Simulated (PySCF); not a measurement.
C2H2F2: geometry relaxation

C2H2F2, computed with PBE0/pcSseg-1 tight geometry optimisation and Hessian, gas phase (PySCF 2.14.0).

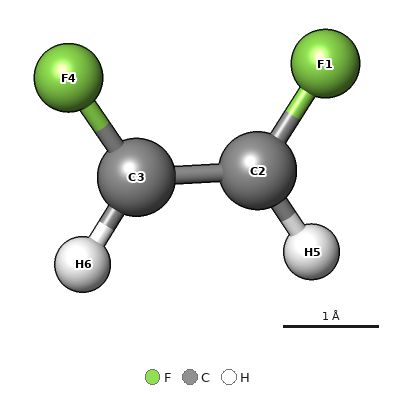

Fig. 1: The starting structure (ball-and-stick view, seen at a tilt; atoms are numbered from 1 in the order of the input). Bond lengths as drawn: C–C 1.32 Å, C–F 1.33 Å and C–H 1.08 Å.

**Input file**
```
{"job": {"xc": "PBE0", "basis": "pcSseg-1", "grid": 2, "temperatures": [298.15, 700], "kind": "geom"}, "charge": 0, "multiplicity": 1}
F      1.424672     1.001652    -0.165236
C      0.661045    -0.079887     0.004168
C     -0.659746    -0.053054    -0.001115
F     -1.377872     1.058157    -0.177402
H      1.230609    -0.984740     0.147252
H     -1.266217    -0.934167     0.137852
```

The first line tells a small driver script what to run in PySCF; the rest is the geometry in Å.

Command:
```bash
OMP_NUM_THREADS=1 python <driver script> task.json out
```

**What the program printed**
```
step   0  E = -7530.5948191 eV  max force = 0.27584
step   1  E = -7530.6015491 eV  max force = 0.07497
step   2  E = -7530.6017235 eV  max force = 0.00781
step   3  E = -7530.6017251 eV  max force = 0.00151
step   4  E = -7530.6017251 eV  max force = 0.00151
step   5  E = -7530.6017251 eV  max force = 0.00063
harmonic wavenumbers (cm-1): 232.6 517.4 786.8 789.3 875.8 1047.5 1168.0 1290.7 1400.4 1798.0 3235.4 3258.2
```

**Trajectory as extended XYZ (Å, eV, eV/Å), 6 frames, from step=0 to step=5**
```
6
Properties=species:S:1:pos:R:3:forces:R:3 step=0 energy=-7530.59482
F     1.4247    1.0017   -0.1652   -0.1752   0.0241  -0.0060
C     0.6610   -0.0799    0.0042    0.1060   0.2560  -0.0380
C    -0.6597   -0.0531   -0.0011   -0.0971   0.2535  -0.0400
F    -1.3779    1.0582   -0.1774    0.1809   0.0180  -0.0023
H     1.2306   -0.9847    0.1473    0.0323  -0.2758   0.0442
H    -1.2662   -0.9342    0.1379   -0.0469  -0.2758   0.0422
6
Properties=species:S:1:pos:R:3:forces:R:3 step=1 energy=-7530.60155
F     1.3982    1.0152   -0.1678    0.0209  -0.0167   0.0022
C     0.6618   -0.0815    0.0046   -0.0727  -0.0044   0.0006
C    -0.6606   -0.0550   -0.0007    0.0750  -0.0035   0.0015
F    -1.3505    1.0707   -0.1791   -0.0234  -0.0154   0.0014
H     1.2292   -0.9959    0.1493    0.0171   0.0197  -0.0027
H    -1.2655   -0.9457    0.1392   -0.0169   0.0203  -0.0030
6
Properties=species:S:1:pos:R:3:forces:R:3 step=2 energy=-7530.60172
F     1.4012    1.0133   -0.1675    0.0009   0.0029  -0.0009
C     0.6614   -0.0812    0.0046    0.0068  -0.0073   0.0014
C    -0.6601   -0.0546   -0.0007   -0.0076  -0.0078   0.0011
F    -1.3538    1.0689   -0.1788   -0.0002   0.0035  -0.0011
H     1.2306   -0.9944    0.1490   -0.0042   0.0042  -0.0001
H    -1.2668   -0.9441    0.1390    0.0042   0.0046  -0.0003
6
Properties=species:S:1:pos:R:3:forces:R:3 step=3 energy=-7530.60173
F     1.4011    1.0134   -0.1675   -0.0002  -0.0008  -0.0003
C     0.6614   -0.0813    0.0046   -0.0004   0.0011  -0.0001
C    -0.6602   -0.0547   -0.0007    0.0005   0.0015  -0.0002
F    -1.3536    1.0690   -0.1788    0.0005  -0.0005  -0.0006
H     1.2305   -0.9944    0.1490    0.0002  -0.0008   0.0007
H    -1.2667   -0.9441    0.1390   -0.0006  -0.0005   0.0005
6
Properties=species:S:1:pos:R:3:forces:R:3 step=4 energy=-7530.60173
F     1.4011    1.0134   -0.1675   -0.0002  -0.0008  -0.0003
C     0.6614   -0.0813    0.0046   -0.0004   0.0011  -0.0001
C    -0.6602   -0.0547   -0.0007    0.0005   0.0015  -0.0002
F    -1.3536    1.0690   -0.1788    0.0005  -0.0005  -0.0006
H     1.2305   -0.9944    0.1490    0.0002  -0.0008   0.0007
H    -1.2667   -0.9441    0.1390   -0.0006  -0.0005   0.0005
6
Properties=species:S:1:pos:R:3:forces:R:3 step=5 energy=-7530.60173
F     1.4011    1.0134   -0.1675    0.0002  -0.0003  -0.0004
C     0.6614   -0.0813    0.0046    0.0000  -0.0001   0.0001
C    -0.6602   -0.0547   -0.0007    0.0000   0.0001   0.0000
F    -1.3536    1.0690   -0.1788    0.0002   0.0001  -0.0006
H     1.2305   -0.9944    0.1490   -0.0002  -0.0001   0.0006
H    -1.2667   -0.9441    0.1390   -0.0001   0.0003   0.0003
```

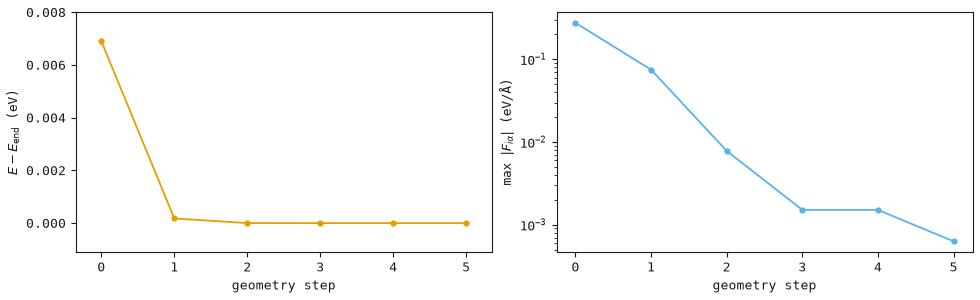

Fig. 2: Progress of the relaxation, step by step (steps are counted from 0).

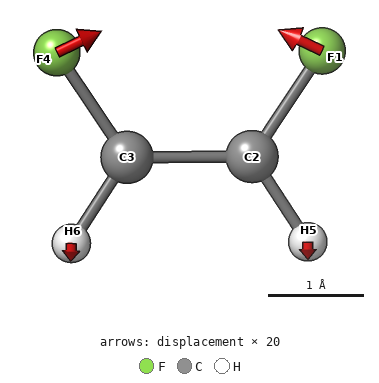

Fig. 3: The starting structure with the displacements as red arrows, magnified 20 times (ball-and-stick view, seen on its broad side). The two geometries are laid on each other by the best rigid fit. Over 5 geometry steps the energy falls by 0.007 eV. Largest force component: 0.28 eV/Å at the start, 0.00063 eV/Å at the end. The largest moves after the best rigid fit, 0.027 Å, are those of F1 and F4. Largest moves by element: F 0.027 Å, H 0.010 Å, C 0.002 Å. Among the contacts that change: C2–H5 1.079 → 1.086 Å. (Atoms are counted from 1 in the order of the input.)

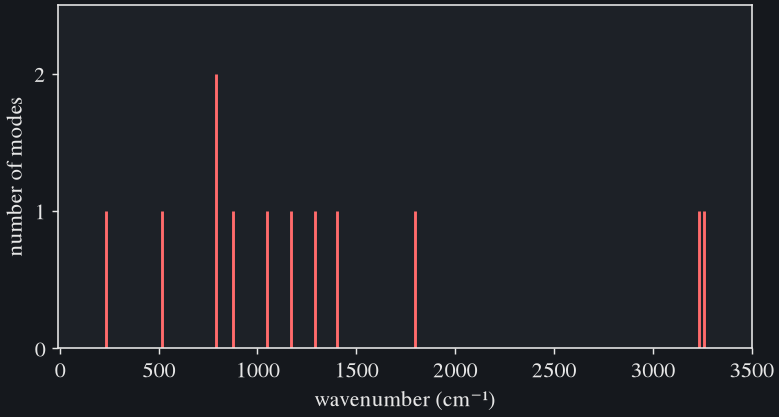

Fig. 4: Harmonic vibrational wavenumbers from the force constants; neighbouring modes closer than 14 cm⁻¹ are counted in one stick. 12 modes from 233 to 3258 cm⁻¹, none imaginary.

**Results in brief**

```json
{"quantity": "outcome", "value": "converged"}
{"quantity": "wavenumbers, lowest and highest", "value": "233 and 3258 cm⁻¹"}
{"quantity": "hardware", "value": "1 CPU thread, shared host"}
{"quantity": "wall time", "value": "96 s"}
{"quantity": "peak memory", "value": "0.43 GiB"}
```

Hardware used: one thread of Intel Xeon Platinum 8488C. The machine was shared with other jobs.
